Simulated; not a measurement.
**CH$_{3}$BF$_{2}$: molecular dynamics (part 1 of 5)**

- system: CH$_{3}$BF$_{2}$
- method: RKS PBE0-D4/6-31G*

It belongs to a series of runs on one base structure; here: dynamics from the start. Figures and captions count atoms from 1; the log counts them from 0 in places.

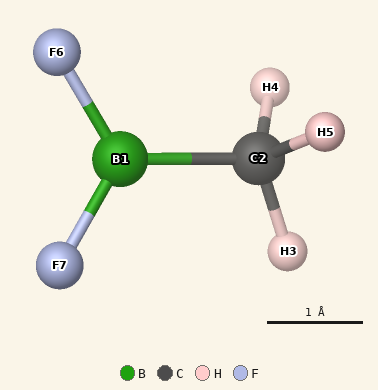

The input geometry (ball-and-stick view, seen at a tilt; atoms are numbered from 1 in the order of the input).

### Input file
```yaml
crystal:
  periodic: [false, false, false]
  atoms:
    - { symbol: B, position_ang: [-0.005394, -0.006977, 0.023893] }
    - { symbol: C, position_ang: [-0.009565, -0.016486, 1.584805] }
    - { symbol: H, position_ang: [-0.979757, -0.301038, 1.99882] }
    - { symbol: H, position_ang: [0.761965, -0.683448, 1.982948] }
    - { symbol: H, position_ang: [0.228667, 0.98867, 1.957776] }
    - { symbol: F, position_ang: [1.125652, 0.004807, -0.66744] }
    - { symbol: F, position_ang: [-1.121569, 0.01447, -0.689303] }
basis:
  gaussian: { orbitals: "6-31G*" }
hamiltonian:
  xc: pbe0
  dispersion: d4
md:
  timestep: 0.25
  n_steps: 166
  ensemble: nvt_nose_hoover
  temperature: 300.0
  initial_velocities: maxwell_boltzmann
  seed: 509689
  nose_hoover: { tau: 50.0, chain_length: 5 }
```

Machine: 1 thread of Arm Neoverse V1, 24 GiB of memory available, shared host.

Launched with:
```bash
dft run input.yaml --threads 1 --pin off --max-ram 2048MiB --backend cpu --events-out ev --progress --plain --runs-dir out
```

### Log
```
Engine: dft, aarch64-unknown-linux-gnu
Functional definition: PBE0
  parameter a = 0.25
  parameter kappa = 0.804
  parameter beta = 0.06672455060314922
  exchange = (1 - a)*pbe_x(kappa = kappa, mu = beta*pi^2/3) + a*exact_x
  correlation = pbe_c(beta = beta)
695 factors; integrals over basis functions are off by at most 3.9e-4 eV
mean field evaluation 1: about -7188.2863 eV, gradient 4.5e1 eV
mean field evaluation 2: about -7187.7699 eV, gradient 4.8e1 eV
mean field evaluation 4: about -7191.9863 eV, gradient 1.0e0 eV
mean field evaluation 8: about -7191.9845 eV, gradient 3.2e-3 eV
mean field -7191.98449140 eV, -264.3005551568 hartree, gradient 2.6e-5 eV, S^2 0.000000; 0 other end points of the search recorded, 0 dependent functions left out
the calculation of the forces begins
reference -7191.98450417 eV, -264.3005556260 hartree; 16, 16 occupied and 50, 50 virtual orbitals, 695 factors
md step     0: t =     0.00 fs  T =   300.0 K  F+E_penalty+E_count = -7192.05159570 eV  E_kin = 0.193890 eV  conserved = -7191.85770571 eV  (22 SCF iters)
these checks for a lower state are left out or cut short: starts, cluster_reference, orbital_swaps, neighbouring_geometries, increment
695 factors; integrals over basis functions are off by at most 3.9e-4 eV
mean field evaluation 16: about -7191.9839 eV, gradient 1.9e-4 eV
mean field -7191.98385259 eV, -264.3005316811 hartree, gradient 1.4e-5 eV, S^2 0.000000; 0 other end points of the search recorded, 0 dependent functions left out
the calculation of the forces begins
reference -7191.98386537 eV, -264.3005321505 hartree; 16, 16 occupied and 50, 50 virtual orbitals, 695 factors
md step     1: t =     0.25 fs  T =   299.0 K  F+E_penalty+E_count = -7192.05094851 eV  E_kin = 0.193245 eV  conserved = -7191.85770397 eV  (21 SCF iters)
[... from here on the SCF iterations and repeated set-up lines of each step are left out, up to the last step ...]
md step     2: t =     0.50 fs  T =   295.8 K  F+E_penalty+E_count = -7192.04887657 eV  E_kin = 0.191177 eV  conserved = -7191.85769940 eV  (21 SCF iters)
md step     3: t =     0.75 fs  T =   290.5 K  F+E_penalty+E_count = -7192.04545066 eV  E_kin = 0.187758 eV  conserved = -7191.85769242 eV  (21 SCF iters)
md step     4: t =     1.00 fs  T =   283.3 K  F+E_penalty+E_count = -7192.04078067 eV  E_kin = 0.183098 eV  conserved = -7191.85768333 eV  (21 SCF iters)
md step     5: t =     1.25 fs  T =   274.4 K  F+E_penalty+E_count = -7192.03500921 eV  E_kin = 0.177338 eV  conserved = -7191.85767274 eV  (21 SCF iters)
md step     6: t =     1.50 fs  T =   264.0 K  F+E_penalty+E_count = -7192.02830315 eV  E_kin = 0.170645 eV  conserved = -7191.85766118 eV  (21 SCF iters)
md step     7: t =     1.75 fs  T =   252.5 K  F+E_penalty+E_count = -7192.02084523 eV  E_kin = 0.163202 eV  conserved = -7191.85764923 eV  (21 SCF iters)
md step     8: t =     2.00 fs  T =   240.1 K  F+E_penalty+E_count = -7192.01282532 eV  E_kin = 0.155198 eV  conserved = -7191.85763735 eV  (21 SCF iters)
md step     9: t =     2.25 fs  T =   227.2 K  F+E_penalty+E_count = -7192.00443241 eV  E_kin = 0.146821 eV  conserved = -7191.85762598 eV  (21 SCF iters)
md step    10: t =     2.50 fs  T =   213.9 K  F+E_penalty+E_count = -7191.99584749 eV  E_kin = 0.138253 eV  conserved = -7191.85761553 eV  (21 SCF iters)
md step    11: t =     2.75 fs  T =   200.6 K  F+E_penalty+E_count = -7191.98723737 eV  E_kin = 0.129661 eV  conserved = -7191.85760623 eV  (21 SCF iters)
md step    12: t =     3.00 fs  T =   187.5 K  F+E_penalty+E_count = -7191.97875012 eV  E_kin = 0.121191 eV  conserved = -7191.85759828 eV  (21 SCF iters)
md step    13: t =     3.25 fs  T =   174.8 K  F+E_penalty+E_count = -7191.97051199 eV  E_kin = 0.112970 eV  conserved = -7191.85759184 eV  (21 SCF iters)
md step    14: t =     3.50 fs  T =   162.6 K  F+E_penalty+E_count = -7191.96262551 eV  E_kin = 0.105101 eV  conserved = -7191.85758689 eV  (21 SCF iters)
md step    15: t =     3.75 fs  T =   151.1 K  F+E_penalty+E_count = -7191.95516956 eV  E_kin = 0.097663 eV  conserved = -7191.85758335 eV  (22 SCF iters)
md step    16: t =     4.00 fs  T =   140.4 K  F+E_penalty+E_count = -7191.94820066 eV  E_kin = 0.090712 eV  conserved = -7191.85758106 eV  (21 SCF iters)
md step    17: t =     4.25 fs  T =   130.4 K  F+E_penalty+E_count = -7191.94175569 eV  E_kin = 0.084285 eV  conserved = -7191.85757978 eV  (22 SCF iters)
md step    18: t =     4.50 fs  T =   121.3 K  F+E_penalty+E_count = -7191.93585581 eV  E_kin = 0.078403 eV  conserved = -7191.85757925 eV  (22 SCF iters)
md step    19: t =     4.75 fs  T =   113.1 K  F+E_penalty+E_count = -7191.93051111 eV  E_kin = 0.073078 eV  conserved = -7191.85757905 eV  (22 SCF iters)
md step    20: t =     5.00 fs  T =   105.7 K  F+E_penalty+E_count = -7191.92572628 eV  E_kin = 0.068313 eV  conserved = -7191.85757886 eV  (23 SCF iters)
md step    21: t =     5.25 fs  T =    99.2 K  F+E_penalty+E_count = -7191.92150600 eV  E_kin = 0.064114 eV  conserved = -7191.85757835 eV  (22 SCF iters)
md step    22: t =     5.50 fs  T =    93.6 K  F+E_penalty+E_count = -7191.91786019 eV  E_kin = 0.060491 eV  conserved = -7191.85757726 eV  (22 SCF iters)
md step    23: t =     5.75 fs  T =    88.9 K  F+E_penalty+E_count = -7191.91480819 eV  E_kin = 0.057463 eV  conserved = -7191.85757541 eV  (22 SCF iters)
md step    24: t =     6.00 fs  T =    85.2 K  F+E_penalty+E_count = -7191.91238150 eV  E_kin = 0.055062 eV  conserved = -7191.85757275 eV  (19 SCF iters)
md step    25: t =     6.25 fs  T =    82.5 K  F+E_penalty+E_count = -7191.91062453 eV  E_kin = 0.053333 eV  conserved = -7191.85756944 eV  (19 SCF iters)
md step    26: t =     6.50 fs  T =    81.0 K  F+E_penalty+E_count = -7191.90959257 eV  E_kin = 0.052331 eV  conserved = -7191.85756568 eV  (19 SCF iters)
md step    27: t =     6.75 fs  T =    80.6 K  F+E_penalty+E_count = -7191.90934756 eV  E_kin = 0.052117 eV  conserved = -7191.85756189 eV  (19 SCF iters)
md step    28: t =     7.00 fs  T =    81.6 K  F+E_penalty+E_count = -7191.90995119 eV  E_kin = 0.052754 eV  conserved = -7191.85755860 eV  (19 SCF iters)
md step    29: t =     7.25 fs  T =    84.0 K  F+E_penalty+E_count = -7191.91145625 eV  E_kin = 0.054293 eV  conserved = -7191.85755646 eV  (19 SCF iters)
md step    30: t =     7.50 fs  T =    87.8 K  F+E_penalty+E_count = -7191.91389685 eV  E_kin = 0.056769 eV  conserved = -7191.85755610 eV  (19 SCF iters)
md step    31: t =     7.75 fs  T =    93.1 K  F+E_penalty+E_count = -7191.91727872 eV  E_kin = 0.060188 eV  conserved = -7191.85755796 eV  (19 SCF iters)
md step    32: t =     8.00 fs  T =    99.8 K  F+E_penalty+E_count = -7191.92157139 eV  E_kin = 0.064521 eV  conserved = -7191.85756254 eV  (19 SCF iters)
md step    33: t =     8.25 fs  T =   107.8 K  F+E_penalty+E_count = -7191.92670217 eV  E_kin = 0.069694 eV  conserved = -7191.85756989 eV  (19 SCF iters)
md step    34: t =     8.50 fs  T =   117.0 K  F+E_penalty+E_count = -7191.93255454 eV  E_kin = 0.075592 eV  conserved = -7191.85757990 eV  (19 SCF iters)
md step    35: t =     8.75 fs  T =   127.0 K  F+E_penalty+E_count = -7191.93897022 eV  E_kin = 0.082059 eV  conserved = -7191.85759221 eV  (18 SCF iters)
md step    36: t =     9.00 fs  T =   137.6 K  F+E_penalty+E_count = -7191.94575533 eV  E_kin = 0.088902 eV  conserved = -7191.85760609 eV  (21 SCF iters)
md step    37: t =     9.25 fs  T =   148.4 K  F+E_penalty+E_count = -7191.95269037 eV  E_kin = 0.095902 eV  conserved = -7191.85762077 eV  (22 SCF iters)
md step    38: t =     9.50 fs  T =   159.1 K  F+E_penalty+E_count = -7191.95954246 eV  E_kin = 0.102827 eV  conserved = -7191.85763548 eV  (22 SCF iters)
md step    39: t =     9.75 fs  T =   169.3 K  F+E_penalty+E_count = -7191.96607879 eV  E_kin = 0.109447 eV  conserved = -7191.85764929 eV  (22 SCF iters)
md step    40: t =    10.00 fs  T =   178.8 K  F+E_penalty+E_count = -7191.97208021 eV  E_kin = 0.115541 eV  conserved = -7191.85766149 eV  (22 SCF iters)
md step    41: t =    10.25 fs  T =   187.1 K  F+E_penalty+E_count = -7191.97735306 eV  E_kin = 0.120917 eV  conserved = -7191.85767148 eV  (22 SCF iters)
md step    42: t =    10.50 fs  T =   194.1 K  F+E_penalty+E_count = -7191.98173868 eV  E_kin = 0.125415 eV  conserved = -7191.85767886 eV  (22 SCF iters)
md step    43: t =    10.75 fs  T =   199.5 K  F+E_penalty+E_count = -7191.98511987 eV  E_kin = 0.128918 eV  conserved = -7191.85768344 eV  (23 SCF iters)
md step    44: t =    11.00 fs  T =   203.2 K  F+E_penalty+E_count = -7191.98742404 eV  E_kin = 0.131353 eV  conserved = -7191.85768523 eV  (22 SCF iters)
md step    45: t =    11.25 fs  T =   205.3 K  F+E_penalty+E_count = -7191.98862313 eV  E_kin = 0.132688 eV  conserved = -7191.85768441 eV  (22 SCF iters)
md step    46: t =    11.50 fs  T =   205.7 K  F+E_penalty+E_count = -7191.98873087 eV  E_kin = 0.132938 eV  conserved = -7191.85768132 eV  (22 SCF iters)
md step    47: t =    11.75 fs  T =   204.5 K  F+E_penalty+E_count = -7191.98779755 eV  E_kin = 0.132151 eV  conserved = -7191.85767629 eV  (22 SCF iters)
md step    48: t =    12.00 fs  T =   201.8 K  F+E_penalty+E_count = -7191.98590380 eV  E_kin = 0.130405 eV  conserved = -7191.85766990 eV  (22 SCF iters)
md step    49: t =    12.25 fs  T =   197.7 K  F+E_penalty+E_count = -7191.98315278 eV  E_kin = 0.127803 eV  conserved = -7191.85766263 eV  (22 SCF iters)
md step    50: t =    12.50 fs  T =   192.6 K  F+E_penalty+E_count = -7191.97966244 eV  E_kin = 0.124462 eV  conserved = -7191.85765486 eV  (22 SCF iters)
md step    51: t =    12.75 fs  T =   186.5 K  F+E_penalty+E_count = -7191.97555819 eV  E_kin = 0.120504 eV  conserved = -7191.85764707 eV  (22 SCF iters)
md step    52: t =    13.00 fs  T =   179.6 K  F+E_penalty+E_count = -7191.97096574 eV  E_kin = 0.116056 eV  conserved = -7191.85763961 eV  (22 SCF iters)
md step    53: t =    13.25 fs  T =   172.1 K  F+E_penalty+E_count = -7191.96600517 eV  E_kin = 0.111236 eV  conserved = -7191.85763280 eV  (22 SCF iters)
md step    54: t =    13.50 fs  T =   164.2 K  F+E_penalty+E_count = -7191.96078584 eV  E_kin = 0.106153 eV  conserved = -7191.85762684 eV  (22 SCF iters)
md step    55: t =    13.75 fs  T =   156.1 K  F+E_penalty+E_count = -7191.95540297 eV  E_kin = 0.100902 eV  conserved = -7191.85762192 eV  (22 SCF iters)
md step    56: t =    14.00 fs  T =   147.9 K  F+E_penalty+E_count = -7191.94993503 eV  E_kin = 0.095561 eV  conserved = -7191.85761807 eV  (22 SCF iters)
md step    57: t =    14.25 fs  T =   139.5 K  F+E_penalty+E_count = -7191.94444309 eV  E_kin = 0.090190 eV  conserved = -7191.85761527 eV  (22 SCF iters)
md step    58: t =    14.50 fs  T =   131.3 K  F+E_penalty+E_count = -7191.93897127 eV  E_kin = 0.084835 eV  conserved = -7191.85761340 eV  (21 SCF iters)
md step    59: t =    14.75 fs  T =   123.0 K  F+E_penalty+E_count = -7191.93354876 eV  E_kin = 0.079523 eV  conserved = -7191.85761229 eV  (21 SCF iters)
md step    60: t =    15.00 fs  T =   114.9 K  F+E_penalty+E_count = -7191.92819305 eV  E_kin = 0.074273 eV  conserved = -7191.85761159 eV  (22 SCF iters)
md step    61: t =    15.25 fs  T =   106.9 K  F+E_penalty+E_count = -7191.92291475 eV  E_kin = 0.069096 eV  conserved = -7191.85761112 eV  (22 SCF iters)
md step    62: t =    15.50 fs  T =    99.0 K  F+E_penalty+E_count = -7191.91772242 eV  E_kin = 0.064000 eV  conserved = -7191.85761024 eV  (22 SCF iters)
md step    63: t =    15.75 fs  T =    91.3 K  F+E_penalty+E_count = -7191.91262952 eV  E_kin = 0.058999 eV  conserved = -7191.85760877 eV  (21 SCF iters)
md step    64: t =    16.00 fs  T =    83.7 K  F+E_penalty+E_count = -7191.90765976 eV  E_kin = 0.054116 eV  conserved = -7191.85760625 eV  (21 SCF iters)
md step    65: t =    16.25 fs  T =    76.4 K  F+E_penalty+E_count = -7191.90285328 eV  E_kin = 0.049394 eV  conserved = -7191.85760255 eV  (23 SCF iters)
md step    66: t =    16.50 fs  T =    69.5 K  F+E_penalty+E_count = -7191.89827050 eV  E_kin = 0.044891 eV  conserved = -7191.85759737 eV  (22 SCF iters)
md step    67: t =    16.75 fs  T =    63.0 K  F+E_penalty+E_count = -7191.89399511 eV  E_kin = 0.040691 eV  conserved = -7191.85759074 eV  (21 SCF iters)
md step    68: t =    17.00 fs  T =    57.1 K  F+E_penalty+E_count = -7191.89013381 eV  E_kin = 0.036903 eV  conserved = -7191.85758290 eV  (19 SCF iters)
md step    69: t =    17.25 fs  T =    52.1 K  F+E_penalty+E_count = -7191.88681333 eV  E_kin = 0.033651 eV  conserved = -7191.85757421 eV  (19 SCF iters)
md step    70: t =    17.50 fs  T =    48.1 K  F+E_penalty+E_count = -7191.88417417 eV  E_kin = 0.031078 eV  conserved = -7191.85756520 eV  (19 SCF iters)
md step    71: t =    17.75 fs  T =    45.4 K  F+E_penalty+E_count = -7191.88236148 eV  E_kin = 0.029328 eV  conserved = -7191.85755659 eV  (19 SCF iters)
md step    72: t =    18.00 fs  T =    44.2 K  F+E_penalty+E_count = -7191.88151361 eV  E_kin = 0.028541 eV  conserved = -7191.85754920 eV  (19 SCF iters)
md step    73: t =    18.25 fs  T =    44.6 K  F+E_penalty+E_count = -7191.88174939 eV  E_kin = 0.028836 eV  conserved = -7191.85754381 eV  (19 SCF iters)
md step    74: t =    18.50 fs  T =    46.9 K  F+E_penalty+E_count = -7191.88315558 eV  E_kin = 0.030303 eV  conserved = -7191.85754112 eV  (19 SCF iters)
md step    75: t =    18.75 fs  T =    51.0 K  F+E_penalty+E_count = -7191.88577595 eV  E_kin = 0.032985 eV  conserved = -7191.85754162 eV  (18 SCF iters)
md step    76: t =    19.00 fs  T =    57.1 K  F+E_penalty+E_count = -7191.88960339 eV  E_kin = 0.036880 eV  conserved = -7191.85754552 eV  (19 SCF iters)
md step    77: t =    19.25 fs  T =    64.9 K  F+E_penalty+E_count = -7191.89457637 eV  E_kin = 0.041927 eV  conserved = -7191.85755280 eV  (18 SCF iters)
md step    78: t =    19.50 fs  T =    74.3 K  F+E_penalty+E_count = -7191.90057972 eV  E_kin = 0.048015 eV  conserved = -7191.85756307 eV  (19 SCF iters)
md step    79: t =    19.75 fs  T =    85.1 K  F+E_penalty+E_count = -7191.90745054 eV  E_kin = 0.054984 eV  conserved = -7191.85757571 eV  (19 SCF iters)
md step    80: t =    20.00 fs  T =    96.9 K  F+E_penalty+E_count = -7191.91498790 eV  E_kin = 0.062636 eV  conserved = -7191.85758990 eV  (19 SCF iters)
md step    81: t =    20.25 fs  T =   109.5 K  F+E_penalty+E_count = -7191.92296548 eV  E_kin = 0.070748 eV  conserved = -7191.85760476 eV  (19 SCF iters)
md step    82: t =    20.50 fs  T =   122.4 K  F+E_penalty+E_count = -7191.93114573 eV  E_kin = 0.079083 eV  conserved = -7191.85761935 eV  (22 SCF iters)
md step    83: t =    20.75 fs  T =   135.2 K  F+E_penalty+E_count = -7191.93929393 eV  E_kin = 0.087410 eV  conserved = -7191.85763285 eV  (22 SCF iters)
md step    84: t =    21.00 fs  T =   147.8 K  F+E_penalty+E_count = -7191.94719093 eV  E_kin = 0.095508 eV  conserved = -7191.85764466 eV  (22 SCF iters)
md step    85: t =    21.25 fs  T =   159.7 K  F+E_penalty+E_count = -7191.95464362 eV  E_kin = 0.103186 eV  conserved = -7191.85765435 eV  (22 SCF iters)
md step    86: t =    21.50 fs  T =   170.6 K  F+E_penalty+E_count = -7191.96149232 eV  E_kin = 0.110282 eV  conserved = -7191.85766164 eV  (22 SCF iters)
md step    87: t =    21.75 fs  T =   180.5 K  F+E_penalty+E_count = -7191.96761514 eV  E_kin = 0.116674 eV  conserved = -7191.85766649 eV  (21 SCF iters)
md step    88: t =    22.00 fs  T =   189.2 K  F+E_penalty+E_count = -7191.97292927 eV  E_kin = 0.122277 eV  conserved = -7191.85766897 eV  (23 SCF iters)
md step    89: t =    22.25 fs  T =   196.6 K  F+E_penalty+E_count = -7191.97738977 eV  E_kin = 0.127044 eV  conserved = -7191.85766932 eV  (22 SCF iters)
md step    90: t =    22.50 fs  T =   202.6 K  F+E_penalty+E_count = -7191.98098616 eV  E_kin = 0.130963 eV  conserved = -7191.85766778 eV  (22 SCF iters)
md step    91: t =    22.75 fs  T =   207.4 K  F+E_penalty+E_count = -7191.98373790 eV  E_kin = 0.134049 eV  conserved = -7191.85766482 eV  (22 SCF iters)
md step    92: t =    23.00 fs  T =   211.0 K  F+E_penalty+E_count = -7191.98568831 eV  E_kin = 0.136345 eV  conserved = -7191.85766077 eV  (22 SCF iters)
md step    93: t =    23.25 fs  T =   213.4 K  F+E_penalty+E_count = -7191.98689876 eV  E_kin = 0.137909 eV  conserved = -7191.85765601 eV  (22 SCF iters)
md step    94: t =    23.50 fs  T =   214.8 K  F+E_penalty+E_count = -7191.98744236 eV  E_kin = 0.138812 eV  conserved = -7191.85765090 eV  (22 SCF iters)
md step    95: t =    23.75 fs  T =   215.3 K  F+E_penalty+E_count = -7191.98739813 eV  E_kin = 0.139132 eV  conserved = -7191.85764578 eV  (21 SCF iters)
md step    96: t =    24.00 fs  T =   215.0 K  F+E_penalty+E_count = -7191.98684552 eV  E_kin = 0.138946 eV  conserved = -7191.85764092 eV  (21 SCF iters)
md step    97: t =    24.25 fs  T =   214.0 K  F+E_penalty+E_count = -7191.98585967 eV  E_kin = 0.138328 eV  conserved = -7191.85763653 eV  (21 SCF iters)
md step    98: t =    24.50 fs  T =   212.5 K  F+E_penalty+E_count = -7191.98450758 eV  E_kin = 0.137343 eV  conserved = -7191.85763286 eV  (21 SCF iters)
md step    99: t =    24.75 fs  T =   210.5 K  F+E_penalty+E_count = -7191.98284507 eV  E_kin = 0.136047 eV  conserved = -7191.85763002 eV  (22 SCF iters)
md step   100: t =    25.00 fs  T =   208.1 K  F+E_penalty+E_count = -7191.98091493 eV  E_kin = 0.134481 eV  conserved = -7191.85762799 eV  (22 SCF iters)
md step   101: t =    25.25 fs  T =   205.3 K  F+E_penalty+E_count = -7191.97874642 eV  E_kin = 0.132674 eV  conserved = -7191.85762669 eV  (21 SCF iters)
md step   102: t =    25.50 fs  T =   202.1 K  F+E_penalty+E_count = -7191.97635616 eV  E_kin = 0.130643 eV  conserved = -7191.85762610 eV  (22 SCF iters)
md step   103: t =    25.75 fs  T =   198.7 K  F+E_penalty+E_count = -7191.97374981 eV  E_kin = 0.128391 eV  conserved = -7191.85762591 eV  (22 SCF iters)
md step   104: t =    26.00 fs  T =   194.8 K  F+E_penalty+E_count = -7191.97092600 eV  E_kin = 0.125919 eV  conserved = -7191.85762598 eV  (22 SCF iters)
md step   105: t =    26.25 fs  T =   190.7 K  F+E_penalty+E_count = -7191.96788035 eV  E_kin = 0.123220 eV  conserved = -7191.85762586 eV  (22 SCF iters)
md step   106: t =    26.50 fs  T =   186.1 K  F+E_penalty+E_count = -7191.96461117 eV  E_kin = 0.120294 eV  conserved = -7191.85762519 eV  (22 SCF iters)
```

Run time: the PBE0-D4/6-31G* dynamics run behind this (7 atoms in its input) needed 5.2 min (wall time) on one thread of Arm Neoverse V1. The machine was shared, so the time is rough. The program was a development build.
